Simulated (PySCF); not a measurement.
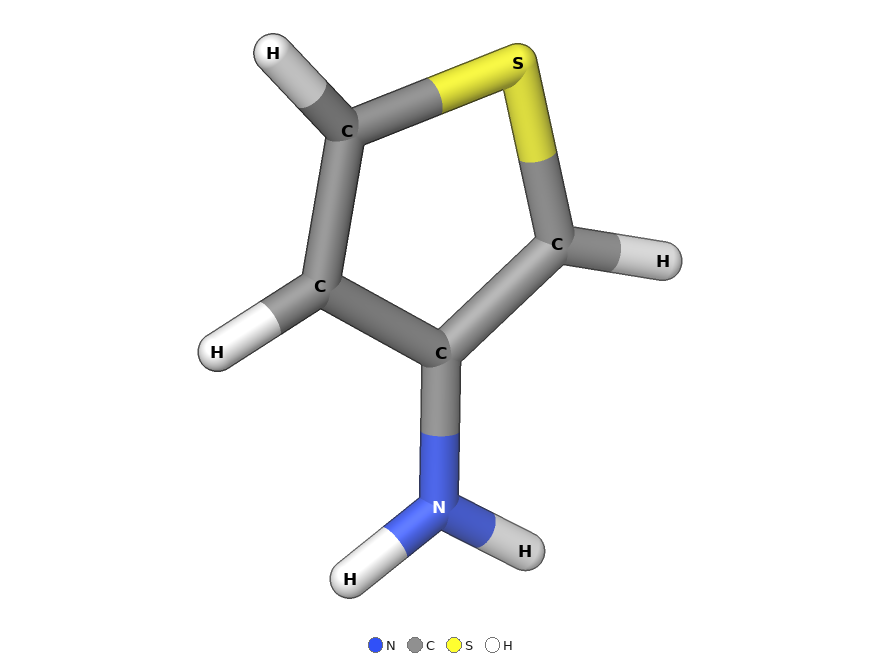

A stick model of a molecule. Every bond is drawn as one stick, whatever its order.

**What is the molecular formula?**

C4H5NS, 11 atoms: 4 carbon, 5 hydrogen, 1 nitrogen and 1 sulfur.

**Count the bonded pairs by element.**

3 C–C, 3 C–H, 2 C–S, 2 N–H, 1 C–N.

**Give the symmetry (Schoenflies symbol).**

Cs.

**Describe its rings.**

Independent rings (smallest set): 1 of 5 members, 1 of them aromatic.

**What is its SMILES?**

Nc1ccsc1

The parts below concern this one geometry. Atoms keep their numbers from picture to picture. The computed structure is the end point of a PBE0-D3(BJ)/def2-SVP optimisation. No frequency run is at hand to confirm it as a minimum.

## Shape

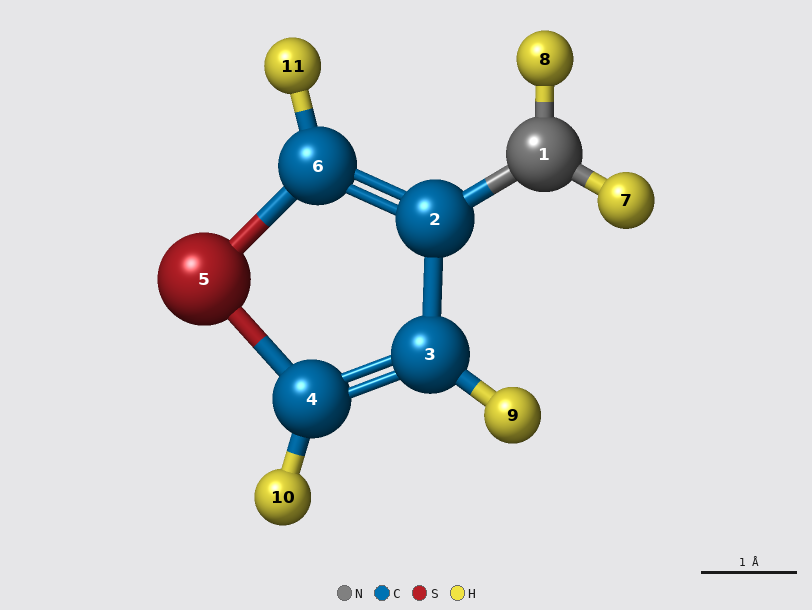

Atoms carry their numbers in the input. No frequency run is at hand to confirm it as a minimum.

Give these bond angles: N1–C2–C3, N1–C2–C6, C2–N1–H7, C2–C3–H9, C2–C6–S5, C2–C6–H11, C3–C4–S5, C3–C4–H10, C4–C3–H9, C4–S5–C6, S5–C4–H10, S5–C6–H11.

```csv
angle,degrees
N1–C2–C3,122.7
N1–C2–C6,125.9
C2–N1–H7,120.6
C2–C3–H9,123.6
C2–C6–S5,111.9
C2–C6–H11,127.7
C3–C4–S5,112.0
C3–C4–H10,127.6
C4–C3–H9,123.6
C4–S5–C6,91.9
S5–C4–H10,120.5
S5–C6–H11,120.4
```

## NMR shielding

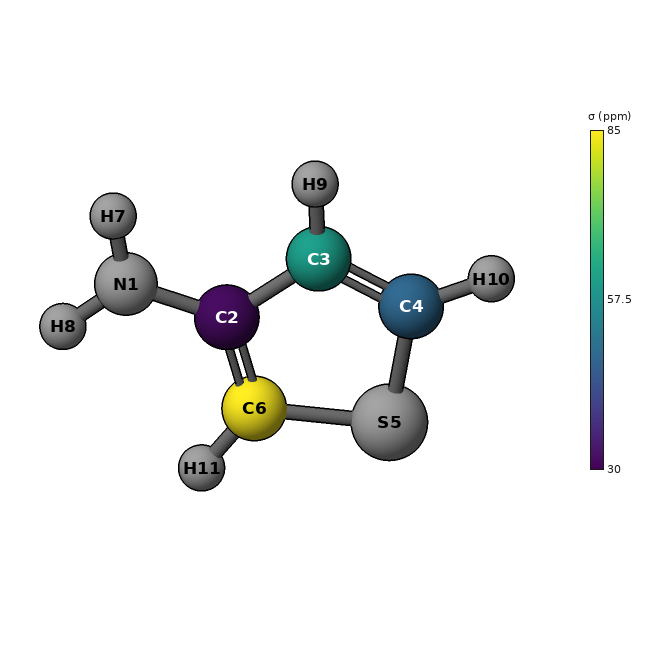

Atoms are coloured by their isotropic NMR shieldings (C only, the others grey). No frequency run is at hand to confirm it as a minimum. Method: GIAO PBE0/IGLO-III NMR shielding, non-relativistic, gas phase (PySCF 2.14.0).

**Which C atom is the most shielded (lowest chemical shift)?**

C6 (84.6 ppm).

**Which C atom is the least shielded (highest chemical shift)?**

C2 (31.8 ppm).

**How wide is the range of C shifts?**

52.8 ppm.

Give the isotropic NMR shieldings of the C atoms atom by atom.

```
atom  σ (ppm)
  C2     31.8
  C3     60.5
  C4     48.3
  C6     84.6
```

## Ring current

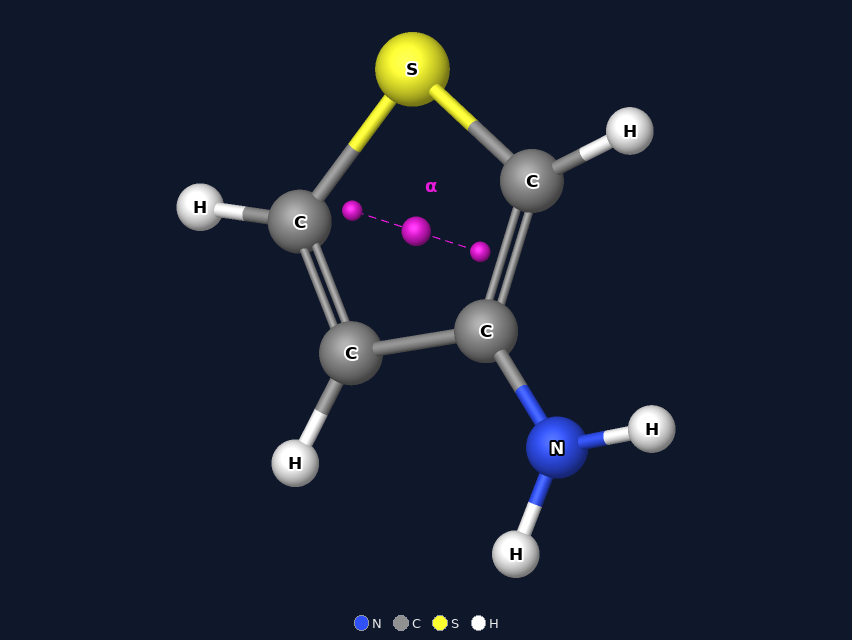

The small points mark where nucleus-independent chemical shifts (NICS) were computed: at the centre of each lettered ring and 1 Å above and below it. No frequency run is at hand to confirm it as a minimum. Properties computed with GIAO PBE0/aug-cc-pVDZ NMR shielding, non-relativistic, gas phase (PySCF 2.14.0).

Give NICS(0), NICS(1) and the out-of-plane component NICS(1)zz for each ring (means of the two sides).

| ring | members | NICS(0) | NICS(1) | NICS(1)zz |
| --- | --- | --- | --- | --- |
| α | C4S | −12.2 | −8.7 | −24.2 |

Values in ppm.

**What do the values say about the ring currents?**

Ring α: diatropic, as in an aromatic ring. NICS is one index among several.

## Electronic properties

No frequency run is at hand to confirm it as a minimum. Properties computed with PBE0/cc-pVTZ, gas phase (PySCF 2.14.0).

Computed properties:

- dipole moment: 2.29 D
- HOMO energy (Kohn–Sham orbital): −5.46 eV
- LUMO energy (Kohn–Sham orbital): 0.04 eV
- HOMO–LUMO gap: 5.50 eV

Wall-clock times with 11 atoms in the input: PBE0/aug-cc-pVDZ NMR shielding, 13 s; PBE0-D3(BJ)/def2-SVP geometry optimisation, 17 s; PBE0/cc-pVTZ NMR shielding, 21 s; PBE0/IGLO-III NMR shielding, 22 s. They ran on one thread (processor not recorded). Each time covers all that its run computed.
